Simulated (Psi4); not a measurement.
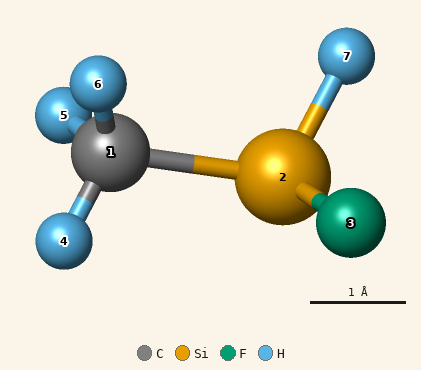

*The input geometry (ball-and-stick view, seen at a tilt; atoms are numbered from 1 in the order of the input).*

Bond lengths as drawn: C–H 1.09 Å, C–Si 1.86 Å, F–Si 1.61 Å and H–Si 1.49 Å.

# Geometry relaxation of CH₄FSi (part 1 of 4)

The run: geometry relaxation of CH₄FSi, multiplicity 2, SMILES C[SiH]F. Method and program: PBE0/def2-TZVPD, UKS (Psi4 1.11).

The geometry comes from this level: PBE0-D4/def2-TZVP.

Input file (run.py):
```python
import psi4

psi4.set_memory(1600000000)
psi4.set_num_threads(1)
psi4.set_output_file('ch4fsi.out', False)

molecule = psi4.geometry("""
0 2
C     -0.653500     0.389500    -0.298000
Si     0.917400    -0.594100    -0.104100
F      0.640700    -1.812800     0.909600
H     -1.444900    -0.207800    -0.754100
H     -0.470200     1.260900    -0.931700
H     -1.000700     0.738300     0.679600
H      2.011300     0.226000     0.498700
symmetry c1
""")

psi4.set_options(dict(basis='def2-TZVPD', reference='uks'))

result, w = psi4.optimize('PBE0', return_wfn=True)
print(f'total energy {result:.8f} hartree = {result * 27.211386:.5f} eV')
print(molecule.to_string(dtype='xyz', units='Angstrom'))
for k, v in sorted(psi4.core.scalar_variables().items()):
    print(f'{k:45s} {v:18.10f}')
```

Run on 1 thread of Intel Xeon (Granite Rapids), 64 GiB of memory available, shared host.

Launched with:
```bash
python run.py
```

Log:
```
Psi4 1.11 release

gradient() will perform analytic gradient computation.

   => Loading Basis Set <=

    Name: DEF2-TZVPD
    Role: ORBITAL
    Keyword: BASIS

         ---------------------------------------------------------
                                   SCF
                              UKS Reference
                        1 Threads,   1525 MiB Core
         ---------------------------------------------------------

  ==> Geometry <==

    Molecular point group: c1
    Full point group: C1

    Geometry (in Angstrom), charge = 0, multiplicity = 2:

       Center              X                  Y                   Z               Mass
    ------------   -----------------  -----------------  -----------------  -----------------
         C           -1.115113827748     1.093461015053    -0.461174546695    12.000000000000
         SI           0.455786172252     0.109861015053    -0.267274546695    27.976926534650
         F            0.179086172252    -1.108838984947     0.746425453305    18.998403162730
         H           -1.906513827748     0.496161015053    -0.917274546695     1.007825032230
         H           -0.931813827748     1.964861015053    -1.094874546695     1.007825032230
         H           -1.462313827748     1.442261015053     0.516425453305     1.007825032230
         H            1.549686172252     0.929961015053     0.335525453305     1.007825032230

  Running in c1 symmetry.

  Rotational constants: A =      0.75453  B =      0.22857  C =      0.18675 [cm^-1]
  Rotational constants: A =  22620.26884  B =   6852.29572  C =   5598.55578 [MHz]
  Nuclear repulsion =  106.882451970993884

  Charge       = 0
  Multiplicity = 2
  Electrons    = 33
  Nalpha       = 17
  Nbeta        = 16

  ==> Algorithm <==

  SCF Algorithm Type is DF.
  DIIS enabled.
  MOM disabled.
  Fractional occupation disabled.
  Guess Type is SAD.
  Energy threshold   = 1.00e-08
  Density threshold  = 1.00e-08
  Integral threshold = 1.00e-12

  ==> Primary Basis <==

  Basis Set: DEF2-TZVPD
    Blend: DEF2-TZVPD
    Number of shells: 62
    Number of basis functions: 156
    Number of Cartesian functions: 174
    Spherical Harmonics?: true
    Max angular momentum: 3

  ==> DFT Potential <==

   => LibXC <=

    Version 7.1.2

   => Composite Functional: PBE0 <=

    PBE0 Hyb-GGA Exchange-Correlation Functional

    Deriv               =              1
    GGA                 =           TRUE
    Meta                =          FALSE

    Exchange Hybrid     =           TRUE
    MP2 Hybrid          =          FALSE

   => Exchange Functionals <=

    0.7500   Perdew, Burke & Ernzerhof

   => Exact (HF) Exchange <=

    0.2500               HF

   => Correlation Functionals <=

    1.0000   Perdew, Burke & Ernzerhof

   => LibXC Density Thresholds  <==

    XC_HYB_GGA_XC_PBEH:  1.00E-15

   => Molecular Quadrature <=

    Radial Scheme          =       TREUTLER
    Pruning Scheme         =           NONE
    Nuclear Scheme         =       TREUTLER

    Blocking Scheme        =         OCTREE
    BS radius alpha        =              1
    Pruning alpha          =              1
    Radial Points          =             75
    Spherical Points       =            302
    Total Points           =         152920
    Total Blocks           =           1211
    Max Points             =            256
    Max Functions          =            154
    Weights Tolerance      =       1.00E-15

   => Loading Basis Set <=

    Name: (DEF2-TZVPD AUX)
    Role: JKFIT
    Keyword: DF_BASIS_SCF

  ==> Integral Setup <==

  DFHelper Memory: AOs need 0.069 GiB; user supplied 0.543 GiB.
  SCF_SUBTYPE=INCORE selected. In-core MEM_DF algorithm will be used.
  Using in-core AOs.

  ==> MemDFJK: Density-Fitted J/K Matrices <==

    J tasked:                   Yes
    K tasked:                   Yes
    wK tasked:                   No
    Memory [MiB]:               555
    Algorithm:                 Core
    Schwarz Cutoff:           1E-12
    Mask sparsity (%):       0.6575
    Fitting Condition:        1E-10

   => Auxiliary Basis Set <=

  Basis Set: (DEF2-TZVPD AUX)
    Blend: DEF2-UNIVERSAL-JKFIT
    Number of shells: 112
    Number of basis functions: 352
    Number of Cartesian functions: 417
    Spherical Harmonics?: true
    Max angular momentum: 4

  Cached 100.0% of DFT collocation blocks in 0.575 [GiB].

  Minimum eigenvalue in the overlap matrix is 3.7677434201E-05.
  Reciprocal condition number of the overlap matrix is 3.8473289353E-06.
    Using symmetric orthogonalization.

  ==> Pre-Iterations <==

  SCF Guess: Superposition of Atomic Densities via on-the-fly atomic UHF (no occupation information).

   -------------------------
    Irrep   Nso     Nmo
   -------------------------
     A        156     156
   -------------------------
    Total     156     156
   -------------------------

  ==> Iterations <==

                           Total Energy        Delta E     RMS |[F,P]|

   @DF-UKS iter SAD:  -429.06625973557385   -4.29066e+02   0.00000e+00
   @DF-UKS iter   1:  -429.39570091255246   -3.29441e-01   5.08818e-03 DIIS/ADIIS
   @DF-UKS iter   2:  -429.26643321815419    1.29268e-01   5.76593e-03 DIIS/ADIIS
   @DF-UKS iter   3:  -429.66316510902715   -3.96732e-01   7.14817e-04 DIIS/ADIIS
   @DF-UKS iter   4:  -429.66591830546071   -2.75320e-03   3.59786e-04 DIIS/ADIIS
   @DF-UKS iter   5:  -429.66703809968624   -1.11979e-03   7.99382e-05 DIIS
   @DF-UKS iter   6:  -429.66709640942076   -5.83097e-05   9.15966e-06 DIIS
   @DF-UKS iter   7:  -429.66709781027998   -1.40086e-06   2.90206e-06 DIIS
   @DF-UKS iter   8:  -429.66709797744141   -1.67161e-07   6.81207e-07 DIIS
   @DF-UKS iter   9:  -429.66709798822063   -1.07792e-08   1.94622e-07 DIIS
   @DF-UKS iter  10:  -429.66709798926871   -1.04808e-09   5.78476e-08 DIIS
   @DF-UKS iter  11:  -429.66709798937228   -1.03569e-10   1.85971e-08 DIIS
   @DF-UKS iter  12:  -429.66709798938189   -9.60654e-12   4.36853e-09 DIIS
  Energy and wave function converged.

  ==> Post-Iterations <==

   Electrons on quadrature grid:
      Nalpha   =   17.0000072953 ; deviation = 7.295e-06
      Nbeta    =   16.0000019355 ; deviation = 1.936e-06
      Ntotal   =   33.0000092308 ; deviation = 9.231e-06

   @Spin Contamination Metric:   1.758060214E-03
   @S^2 Expected:                7.500000000E-01
   @S^2 Observed:                7.517580602E-01
   @S   Expected:                5.000000000E-01
   @S   Observed:                5.000000000E-01

    Orbital Energies [Eh]
    ---------------------

    Alpha Occupied:

       1A    -66.281320     2A    -24.760212     3A    -10.223168
       4A     -5.358241     5A     -3.695508     6A     -3.692269
       7A     -3.689038     8A     -1.215644     9A     -0.738296
      10A     -0.558499    11A     -0.470665    12A     -0.463736
      13A     -0.447277    14A     -0.432260    15A     -0.422097
      16A     -0.346887    17A     -0.224821

    Alpha Virtual:

      18A      0.004612    19A      0.008222    20A      0.035778
      21A      0.059433    22A      0.071446    23A      0.079008
      24A      0.086598    25A      0.088668    26A      0.091170
      27A      0.115498    28A      0.120620    29A      0.139320
      30A      0.155680    31A      0.168560    32A      0.176538
      33A      0.180756    34A      0.186617    35A      0.205756
      36A      0.217348    37A      0.240190    38A      0.254752
      39A      0.261802    40A      0.263136    41A      0.268092
      42A      0.295181    43A      0.298234    44A      0.301046
      45A      0.312242    46A      0.324149    47A      0.336754
      48A      0.346910    49A      0.352503    50A      0.379961
      51A      0.384664    52A      0.411833    53A      0.431151
      54A      0.439417    55A      0.450772    56A      0.455154
      57A      0.480548    58A      0.494455    59A      0.515134
      60A      0.535030    61A      0.559036    62A      0.580951
      63A      0.610811    64A      0.632030    65A      0.662404
      66A      0.674542    67A      0.677174    68A      0.691546
      69A      0.693765    70A      0.708194    71A      0.738790
      72A      0.748666    73A      0.774467    74A      0.880248
      75A      0.896769    76A      0.906577    77A      0.976582
      78A      1.010430    79A      1.023450    80A      1.062887
      81A      1.103478    82A      1.118773    83A      1.138255
      84A      1.148951    85A      1.172342    86A      1.219750
      87A      1.263321    88A      1.281200    89A      1.315923
      90A      1.335702    91A      1.399088    92A      1.435045
      93A      1.463912    94A      1.545319    95A      1.549372
      96A      1.610400    97A      1.643559    98A      1.764032
      99A      1.771067   100A      1.792839   101A      1.796643
     102A      1.969684   103A      2.000309   104A      2.012289
     105A      2.089174   106A      2.122499   107A      2.175654
     108A      2.295939   109A      2.301385   110A      2.363707
     111A      2.419136   112A      2.472889   113A      2.483699
     114A      2.492341   115A      2.512179   116A      2.572598
     117A      2.630266   118A      2.682967   119A      2.717629
     120A      2.800537   121A      2.926196   122A      2.936836
     123A      3.184365   124A      3.193955   125A      3.314051
     126A      3.331581   127A      3.338321   128A      3.362717
     129A      3.433226   130A      3.540100   131A      3.629088
     132A      3.638347   133A      3.657677   134A      3.884497
     135A      4.279943   136A      4.346021   137A      4.361586
     138A      4.530176   139A      6.261709   140A      6.375950
     141A      6.559310   142A      6.888409   143A      6.889733
     144A      6.910712   145A      6.924490   146A      6.998500
     147A      7.020686   148A      7.236808   149A      8.504897
     150A      8.513200   151A      8.612577   152A      8.652224
     153A      8.838998   154A     11.520833   155A     22.408790
     156A     57.279761

    Beta Occupied:

       1A    -66.277827     2A    -24.758080     3A    -10.222011
       4A     -5.353681     5A     -3.689820     6A     -3.686511
       7A     -3.684368     8A     -1.210998     9A     -0.733933
      10A     -0.546908    11A     -0.465169    12A     -0.453946
      13A     -0.438060    14A     -0.427195    15A     -0.417037
      16A     -0.338375

    Beta Virtual:

      17A     -0.079636    18A      0.014393    19A      0.019490
      20A      0.046089    21A      0.076320    22A      0.078336
      23A      0.084114    24A      0.091546    25A      0.098555
      26A      0.103171    27A      0.121173    28A      0.132162
      29A      0.148217    30A      0.167160    31A      0.176179
      32A      0.186174    33A      0.189183    34A      0.196801
      35A      0.218302    36A      0.226156    37A      0.248149
      38A      0.262076    39A      0.265797    40A      0.269177
      41A      0.274577    42A      0.300282    43A      0.304422
      44A      0.311816    45A      0.319657    46A      0.330310
      47A      0.346941    48A      0.351310    49A      0.360845
      50A      0.386360    51A      0.390344    52A      0.422378
      53A      0.440766    54A      0.445013    55A      0.467032
      56A      0.467797    57A      0.487826    58A      0.506455
      59A      0.525422    60A      0.546840    61A      0.564599
      62A      0.590191    63A      0.620822    64A      0.636023
      65A      0.669291    66A      0.681162    67A      0.682650
      68A      0.694103    69A      0.699669    70A      0.712494
      71A      0.743896    72A      0.760552    73A      0.784779
      74A      0.891008    75A      0.901393    76A      0.920467
      77A      0.987339    78A      1.020918    79A      1.032273
      80A      1.065687    81A      1.111871    82A      1.135425
      83A      1.149939    84A      1.168314    85A      1.201280
      86A      1.237027    87A      1.278896    88A      1.293478
      89A      1.335091    90A      1.342290    91A      1.425223
      92A      1.454949    93A      1.476034    94A      1.558019
      95A      1.568485    96A      1.612144    97A      1.658423
      98A      1.767133    99A      1.775608   100A      1.795581
     101A      1.806145   102A      1.982039   103A      2.006317
     104A      2.018806   105A      2.094751   106A      2.127242
     107A      2.178500   108A      2.299700   109A      2.303902
     110A      2.369780   111A      2.424630   112A      2.478880
     113A      2.485802   114A      2.496281   115A      2.516225
     116A      2.579759   117A      2.634621   118A      2.686177
     119A      2.721066   120A      2.803775   121A      2.935132
     122A      2.940226   123A      3.187538   124A      3.197413
     125A      3.317750   126A      3.335119   127A      3.340061
     128A      3.365974   129A      3.439004   130A      3.542491
     131A      3.632748   132A      3.640199   133A      3.660537
     134A      3.887243   135A      4.283955   136A      4.348661
     137A      4.362719   138A      4.532097   139A      6.282273
     140A      6.381679   141A      6.566510   142A      6.891436
     143A      6.892942   144A      6.913318   145A      6.927210
     146A      7.002118   147A      7.022685   148A      7.240709
     149A      8.510044   150A      8.518806   151A      8.618811
     152A      8.654594   153A      8.843135   154A     11.529753
     155A     22.410032   156A     57.281698

    Final Occupation by Irrep:
              A
    DOCC [    16 ]
    SOCC [     1 ]
    NA   [    17 ]
    NB   [    16 ]

  @DF-UKS Final Energy:  -429.66709798938189

   => Energetics <=

    Nuclear Repulsion Energy =            106.8824519709938841
    One-Electron Energy =                -806.9085513728613250
    Two-Electron Energy =                 299.1722132025962537
    DFT Exchange-Correlation Energy =     -28.8132117901107101
    Empirical Dispersion Energy =           0.0000000000000000
    VV10 Nonlocal Energy =                  0.0000000000000000
    Total Energy =                       -429.6670979893818867

  UHF NO Occupations:
  HONO-2 :   15  A 1.9998700
  HONO-1 :   16  A 1.9993536
  HONO-0 :   17  A 1.0000000
  LUNO+0 :   18  A 0.0006464
  LUNO+1 :   19  A 0.0001300
  LUNO+2 :   20  A 0.0000503
  LUNO+3 :   21  A 0.0000220

Computation Completed

Properties will be evaluated at   0.000000,   0.000000,   0.000000 [a0]

Properties computed using the SCF density matrix

 Multipole Moments:

 ------------------------------------------------------------------------------------
     Multipole            Electronic (a.u.)      Nuclear  (a.u.)        Total (a.u.)
 ------------------------------------------------------------------------------------

 L = 1.  Multiply by 2.5417464519 to convert [e a0] to [Debye]
 Dipole X            :          2.4855423           -2.7379416           -0.2523994
 Dipole Y            :         -5.0015733            5.5794419            0.5778686
 Dipole Z            :          1.5018598           -1.7976210           -0.2957611
 Magnitude           :                                                    0.6965000

 ------------------------------------------------------------------------------------

	total time  =         13 seconds =       0.22 minutes

         ------------------------------------------------------------
                                   SCF GRAD
         ------------------------------------------------------------

  ==> Geometry <==

    Molecular point group: c1
    Full point group: C1

    Geometry (in Angstrom), charge = 0, multiplicity = 2:

       Center              X                  Y                   Z               Mass
    ------------   -----------------  -----------------  -----------------  -----------------
         C           -1.115113827748     1.093461015053    -0.461174546695    12.000000000000
         SI           0.455786172252     0.109861015053    -0.267274546695    27.976926534650
         F            0.179086172252    -1.108838984947     0.746425453305    18.998403162730
         H           -1.906513827748     0.496161015053    -0.917274546695     1.007825032230
         H           -0.931813827748     1.964861015053    -1.094874546695     1.007825032230
         H           -1.462313827748     1.442261015053     0.516425453305     1.007825032230
         H            1.549686172252     0.929961015053     0.335525453305     1.007825032230

  Nuclear repulsion =  106.882451970993884

  ==> Basis Set <==

  Basis Set: DEF2-TZVPD
    Blend: DEF2-TZVPD
    Number of shells: 62
    Number of basis functions: 156
    Number of Cartesian functions: 174
    Spherical Harmonics?: true
    Max angular momentum: 3

  ==> DFJKGrad: Density-Fitted SCF Gradients <==
```

Timing: the Psi4 run behind this (7 atoms in its input) took 27 s of wall time on one thread of Intel Xeon 6975P-C (Granite Rapids). The machine was shared, so the time is rough.
